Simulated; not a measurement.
## Run report: Na₂S, single-point calculation

System: Na₂S (3 atoms in the cell).
Method: DFT, HSE06, plane waves, PAW, no spin polarisation (unnamed code).

The structure was built on a prototype by a generator. The geometry comes from this level: r2SCAN. Figures and captions count atoms from 1; the log counts them from 0 in places.

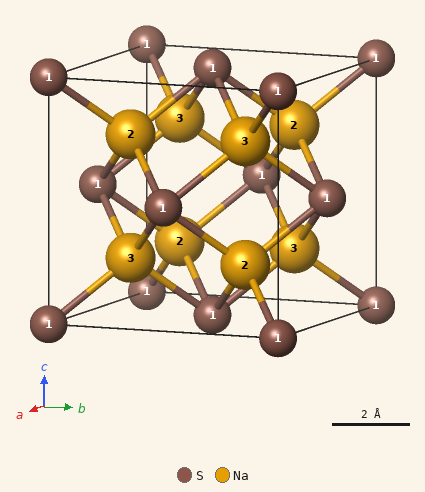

Fig. 1: The input geometry (ball-and-stick view of the cell 4 times as large as that of the calculation, set on its symmetry axes, seen slightly off an axis; atoms are numbered from 1 in the order of the input). An atom can appear more than once, as a periodic image.

## The input
```yaml
crystal:
  lattice:
    - [0.0, 3.2554324508, 3.2554324508]
    - [3.2554324508, 0.0, 3.2554324508]
    - [3.2554324508, 3.2554324508, 0.0]
  atoms:
    - { symbol: S, position: [0.0, 0.0, 0.0] }
    - { symbol: Na, position: [0.25, 0.25, 0.25] }
    - { symbol: Na, position: [0.75, 0.75, 0.75] }
kpoints:
  mp_grid: { grid: [4, 4, 4] }
  band_path:
    path:
      - [0.0, 0.0, 0.0]
      - [0.5, 0.0, 0.5]
      - [0.625, 0.25, 0.625]
      - [0.375, 0.375, 0.75]
      - [0.5, 0.5, 0.5]
      - [0.5, 0.25, 0.75]
    npoints: 1
hamiltonian:
  xc: hse06
scf:
  occupations: { method: fixed }
  n_extra_bands: 4
output:
  forces: true
  stress: true
  eigenvalues: true
```

Machine: 4 threads of Arm Neoverse V1, 24 GiB of memory available, shared host.

Command:
```bash
dft run input.yaml --threads 4 --pin off --max-ram 3686MiB --backend cpu --events-out ev --progress --plain --runs-dir out
```

## Output
```
Warning: output.stress: scf.convergence.dr2_threshold = 1e-7 eV (the SCF's general default) is looser than the 3e-10 eV advised for a printed stress (1e-10 eV for each atom of the cell: 3). What an SCF threshold leaves in a stress goes as its square root, and in the free energy as the threshold itself, and one threshold admits the most on a small cell: of the crystals measured, under no hybrid functional and no lock of the moments, on runs that ended without the residual-converged pass, on stresses that held no estimate of that error, the worst erred by over 100 MPa in a component at 1e-7 eV an atom and by under 5 at 1e-10. Set scf.convergence.dr2_threshold to 3e-10 eV or tighter. The threshold is an SCF's pass mark: one that does not reach it within its budget of iterations ends unconverged, or closes short of it on a stop that the run arms, and scf.convergence.dr2_threshold's page says what that costs each kind of run
Warning: output.stress: scf.exx.energy_threshold = 1e-6 eV is looser than the 3e-8 eV advised for a stress under a hybrid functional (1e-8 eV for each atom of the cell: 3). Every SCF of the exchange loop can meet its threshold on dr2 while the loop round them stops early: no threshold on dr2 bounds what that leaves in the stress. Set scf.exx.energy_threshold to 3e-8 eV or tighter. The threshold is the loop's pass mark: a loop that does not reach it within its budget of cycles ends unconverged, and scf.exx.energy_threshold's page has the law
scf.n_extra_bands = 4 over 12 filled bands (N_el = 24.0): the run solves 16 bands
Engine: dft, aarch64-unknown-linux-gnu
Pseudopotentials: kind: paw
Pseudopotential: S, paw, valence charge 6, recommended cutoff 420 eV (normal), S.paw
Pseudopotential: Na, paw, valence charge 9, recommended cutoff 420 eV (normal), Na.paw
Functional definition: HSE06
  parameter a = 0.25
  parameter omega = 0.11/bohr
  exchange = pbe_x - a*pbe_x_sr(omega) + a*exact_x_sr(omega)
  correlation = pbe_c
davidson cushion auto → on  (no smearing: the cushion is to keep the highest requested band from converging to the state above it; pin scf.eigensolver.cushion to override)
Crystal: 3 atoms, lattice volume = 69.001 Å³
Basis set: ecut = 420 eV, 1363 PW (Γ), exchange–correlation on 64×64×64 points (8 copies of the dense FFT grid, shifted against one another)
Bands: 16, of which v1, the nominal top of the filled ones, is band 12 counted from 1 (11 counted from 0)
Symmetry: 48 space group operations
Space group: Fm-3m (ITA 225), of the structure as read, at distance tolerance 4.1e-5 Å
k-points: 8 of 64
Non-local potential: S, projectors of the file, l = 0: 2, l = 1: 2, l = 2: 2
Non-local potential: Na, projectors of the file, l = 0: 3, l = 1: 2, l = 2: 1
PAW form: soft (Blöchl's): semilocal exchange-correlation on the pseudo side does not see the compensation charge
PAW frozen core: S, regenerated for the run's functional, and the local potential with it (the file was generated under x = pbe(κ = 0.804, μ = 0.2195149727645171), c = pbe(β = 0.06672455060314922))
PAW frozen core: Na, regenerated for the run's functional, and the local potential with it (the file was generated under x = pbe(κ = 0.804, μ = 0.2195149727645171), c = pbe(β = 0.06672455060314922))
PAW one-centre angular grid: S, 110 points (default); XC on 64 Gauss nodes
PAW one-centre angular grid: Na, 110 points (default); XC on 96 Gauss nodes
Initial density: superposition of atomic densities (neutral atoms: chi_scale 0, normalization atom), corrected by the library's trained network
Initial wavefunctions: pseudopotential atomic-orbital guess
Functional: x = pbe(κ = 0.804, μ = 0.2195149727645171), c = pbe(β = 0.06672455060314922), warm-up for x = pbe(κ = 0.804, μ = 0.2195149727645171) + 0.25 (exact − pbe) at short range (hse, ω = 0.20786987370883472 Å⁻¹), c = pbe(β = 0.06672455060314922); HSE06 as pw.x's `hse` composes it (authors' and Libxc's form: `xc: wpbeh`)
SCF iter   1: F=—  HF=-3878.133080 eV  |F-HF|=—  |Δ(HF+E_count)|=         —  Δρ=1.11e-3  dr2=1.82e-3  ethr=1.77e-3  ⟨swp⟩=9.4  Hψ=585  notcnv=0
preconditioner: auto → none  [insulator: Δε(μ)=2.510 eV  Ē_g=9.606 eV  n_scr=14 (ndim 8)  ℏωp=12.6 eV  f_vac=0.119]
iter 2 solved again at ethr=3.87e-7 eV; its pass at ethr=7.60e-6 eV (dr2=9.28e-5 eV) is discarded
SCF iter   2: F=-3878.132837 eV  HF=-3878.132897 eV  |F-HF|=6.05e-5  |Δ(HF+E_count)|=   1.83e-4  Δρ=3.12e-4  dr2=9.29e-5  ethr=3.87e-7  ⟨swp⟩=2.6  Hψ=709  notcnv=0  defer=1
SCF 1 stopped early in 2 iterations: F = -3878.132837 eV  dr2 = 9.29e-5
  greatest PAW one-centre occupation: 0.999 electrons in one spin orbital (limit 2), on the Na atom at site 2 (counted from 0), in its partial waves of l = 0
Initial density: handed on by an earlier stage of this run
Initial wavefunctions: those handed on with the density
Functional: x = pbe(κ = 0.804, μ = 0.2195149727645171) + 0.25 (exact − pbe) at short range (hse, ω = 0.20786987370883472 Å⁻¹), c = pbe(β = 0.06672455060314922); HSE06 as pw.x's `hse` composes it (authors' and Libxc's form: `xc: wpbeh`)
Exchange kernel: α = 0.2500, screened, ω = 0.2079 Å⁻¹, Wigner–Seitz truncation, v(0) = 1040.4453 eV·Å³, q-mesh 4×4×4, nearest image of the exchange supercell L = 18.42 Å, pair-density grid 18×18×18, without the augmentation charges, whose exchange is taken in its separable form by FFT convolution over the k-point mesh (sized by the pseudopotential files, 27×27×27 at the most), smooth part of the exact exchange by density-matrix convolution
Frozen-core exchange: fock
SCF iter   1: F=—  HF=-3879.137493 eV  |F-HF|=—  |Δ(HF+E_count)|=         —  Δρ=5.20e-3  dr2=1.14e-2  ethr=3.87e-6  ⟨swp⟩=5.6  Hψ=583  notcnv=0
preconditioner: auto → none  [insulator: Δε(μ)=3.505 eV  Ē_g=11.057 eV  n_scr=14 (ndim 8)  ℏωp=12.6 eV  f_vac=0.115]
SCF iter   2: F=—  HF=-3879.131373 eV  |F-HF|=—  |Δ(HF+E_count)|=   6.12e-3  Δρ=1.24e-3  dr2=1.06e-3  ethr=3.87e-6  ⟨swp⟩=3.6  Hψ=425  notcnv=0
SCF iter   3: F=—  HF=-3879.134409 eV  |F-HF|=—  |Δ(HF+E_count)|=   3.04e-3  Δρ=7.01e-4  dr2=2.76e-4  ethr=3.05e-6  ⟨swp⟩=3.0  Hψ=351  notcnv=0
SCF iter   4: F=—  HF=-3879.134329 eV  |F-HF|=—  |Δ(HF+E_count)|=   8.02e-5  Δρ=1.48e-4  dr2=1.47e-5  ethr=1.10e-6  ⟨swp⟩=3.0  Hψ=328  notcnv=0
SCF iter   5: F=-3879.134344 eV  HF=-3879.134347 eV  |F-HF|=3.03e-6  |Δ(HF+E_count)|=   1.78e-5  Δρ=2.78e-5  dr2=1.61e-6  ethr=5.24e-8  ⟨swp⟩=3.1  Hψ=349  notcnv=0
SCF 2 stopped early in 5 iterations: F = -3879.134344 eV  dr2 = 1.61e-6
hybrid outer 1: dexx = +3.402e-3 eV, tail = 1.28e-5 eV
Exchange kernel: α = 0.2500, screened, ω = 0.2079 Å⁻¹, Wigner–Seitz truncation, v(0) = 1040.4453 eV·Å³, q-mesh 4×4×4, nearest image of the exchange supercell L = 18.42 Å, pair-density grid 18×18×18, without the augmentation charges, whose exchange is taken in its separable form by FFT convolution over the k-point mesh (sized by the pseudopotential files, 27×27×27 at the most), smooth part of the exact exchange by density-matrix convolution
Frozen-core exchange: fock
SCF iter   1: F=—  HF=-3879.134218 eV  |F-HF|=—  |Δ(HF+E_count)|=         —  Δρ=5.28e-5  dr2=1.05e-6  ethr=2.67e-7  ⟨swp⟩=2.0  Hψ=288  notcnv=0
preconditioner: auto → none  [insulator: Δε(μ)=3.527 eV  Ē_g=11.052 eV  n_scr=14 (ndim 8)  ℏωp=12.6 eV  f_vac=0.128]
SCF iter   2: F=—  HF=-3879.134217 eV  |F-HF|=—  |Δ(HF+E_count)|=   3.29e-7  Δρ=7.40e-6  dr2=4.31e-8  ethr=3.46e-9  ⟨swp⟩=3.2  Hψ=409  notcnv=0
SCF iter   3: F=—  HF=-3879.134218 eV  |F-HF|=—  |Δ(HF+E_count)|=   1.62e-7  Δρ=5.66e-6  dr2=2.44e-8  ethr=6.77e-11  ⟨swp⟩=4.0  Hψ=444  notcnv=0
SCF iter   4: F=-3879.134218 eV  HF=-3879.134218 eV  |F-HF|=1.30e-9  |Δ(HF+E_count)|=   4.34e-9  Δρ=3.43e-6  dr2=2.59e-9  ethr=6.77e-11  ⟨swp⟩=3.0  Hψ=386  notcnv=0
SCF 3 converged in 4 iterations: F = -3879.134218 eV  dr2 = 2.59e-9
  Residual-converged pass: ⟨swp⟩=2.2  Hψ=225  notcnv=0  max |occ|·‖R‖ = 2.4e-6 eV (tolerance 2.4e-6 eV)  dr2=2.59e-9  dr2_onsite=2.44e-9  max |Δocc| = 0.0e0
```

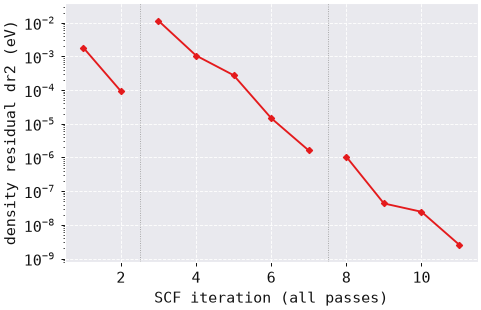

Fig. 2: Convergence of the self-consistent field: density residual dr2 against the SCF iteration. The run starts with a semilocal functional; after that each stretch between dotted lines is one SCF of the hybrid functional between two exact rebuilds of the exchange operator by the outer loop. Early passes are stopped at a loose threshold. The passes take 2, 5 and 4 iterations.

```
hybrid outer 2: dexx = +1.540e-7 eV, tail = 1.27e-8 eV, Δε = 3.15e-3 eV (about 1.42e-4 eV left of the loop's levels)
NSCF: frozen V_eff on 6 k-points
hybrid SCF converged: 2 outer / 9 inner (+2 warm-up), last move |dexx| = 1.54e-7 eV, tail = 1.27e-8 eV
Stability not checked: this state was not tested for a lower state beside it, because the functional holds exact exchange (a hybrid, or Hartree-Fock), whose exchange loop this test does not read (fock_operator; see scf.lower_state_search)
Free energy (F): -3879.134218 eV
Frozen-core exchange: fock
Harris-Foulkes:  -3879.134218 eV  (|F-HF|=1.30e-9)
Internal energy: -3879.134218 eV  (E = F + TS)
E sigma→0 (E₀):  -3879.134218 eV
Fermi energy:    1.397910 eV
--- Per-component energies (eV) ---
  E_band       = -502.990938
  E_kinetic    = 350.479457
  E_local      = -2815.088863  (includes V_loc(G=0)·N_el)
  E_nonlocal   = 258.983007
  E_hartree    = 1021.254852
  E_xc         = -142.118863
  E_vxc        = -151.913304  (∫ρ·V_xc dr)
  E_exx        = -97.342735  (= α·E_x^exact, valence–valence)
  E_paw        = -1064.511755  (= ΣΔE_a)
  E_vpaw       = 6.725025  (= ΣTr[D̂ρ^β])
  E_aug_tail   = -0.000041  (compensation charges beyond the density's cutoff)
  E_ewald      = -1390.628104
  E_core_change = -0.161173  (= ΣΔE_core)
  E_smearing   = -0.000000  (= −TS)
  E_closure    = -0.000000  (closes the sum)
  Σ components = -3879.134218   (vs F -3879.134218, Δ=0.00e0)
--- Forces (eV/Å), atoms counted from 1 ---
  atom   1  S     -0.00000000    -0.00000000    -0.00000000
  atom   2  Na     0.00000000    -0.00000000    -0.00000000
  atom   3  Na     0.00000000    -0.00000000     0.00000000
  max |Σ_I F_I| component: 2.31e-17 eV/Å
--- Stress (GPa, compression-positive) ---
        0.176712      -0.000000      -0.000000
       -0.000000       0.176712       0.000000
       -0.000000       0.000000       0.176712
  P = ⅓ Tr σ = 0.1767 GPa (1.767 kbar)
--- Band table (eV; the first three rows and the last of 8) ---
  k-point 0: bands = ["-52.8735", "-52.8615", "-23.0681", "-23.0681", "-23.0681", "-23.0156", "-23.0156", "-23.0156", "-9.8073", "1.3979", "1.3979", "1.3979", "4.9253", "10.3575", "10.3575", "10.3575"]
  k-point 1: bands = ["-52.8717", "-52.8632", "-23.0636", "-23.0610", "-23.0610", "-23.0270", "-23.0238", "-23.0238", "-9.6713", "0.3474", "1.3219", "1.3219", "6.3250", "9.6688", "10.2379", "10.2379"]
  k-point 2: bands = ["-52.8674", "-52.8674", "-23.0517", "-23.0458", "-23.0440", "-23.0440", "-23.0418", "-23.0418", "-9.5280", "-0.3783", "1.2499", "1.2499", "7.3550", "9.0094", "9.6856", "9.6856"]
  k-point 7: bands = ["-52.8673", "-52.8673", "-23.0908", "-23.0850", "-23.0443", "-23.0443", "-23.0053", "-23.0046", "-9.4392", "0.2978", "0.2978", "0.7696", "7.1944", "9.8956", "9.9154", "9.9154"]
```

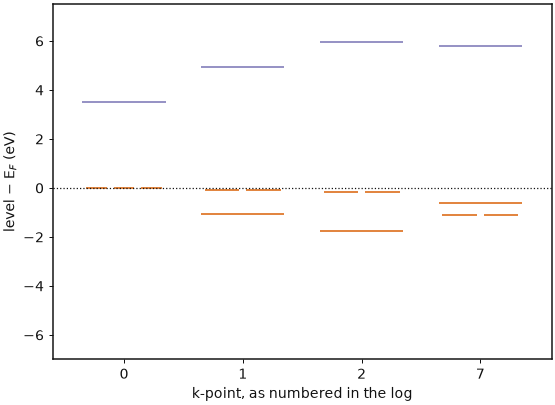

Fig. 3: Kohn–Sham levels near the Fermi level (dotted) at the few k-points that the log prints; levels within 0.02 eV of each other stand side by side. Among these points the highest filled and lowest empty levels are 3.53 eV apart, which is the gap on the mesh.

## Summary

```csv
quantity,value
outcome,converged
space group (tolerance 0.01 Å),Fm-3m (225)
electrons treated,24
free energy,−3879.1342 eV
Fermi energy,1.398 eV
gap on the k-point mesh,3.53 eV
pressure,0.18 GPa
largest force (length of the vector),under 0.001 eV/Å
wall time,9.8 s (CPU time 34 s)
peak memory,0.67 GiB
```

## Notes

Warnings of the run: the exchange loop's threshold is looser than advised for the stress; the SCF threshold is looser than advised for the printed stress.
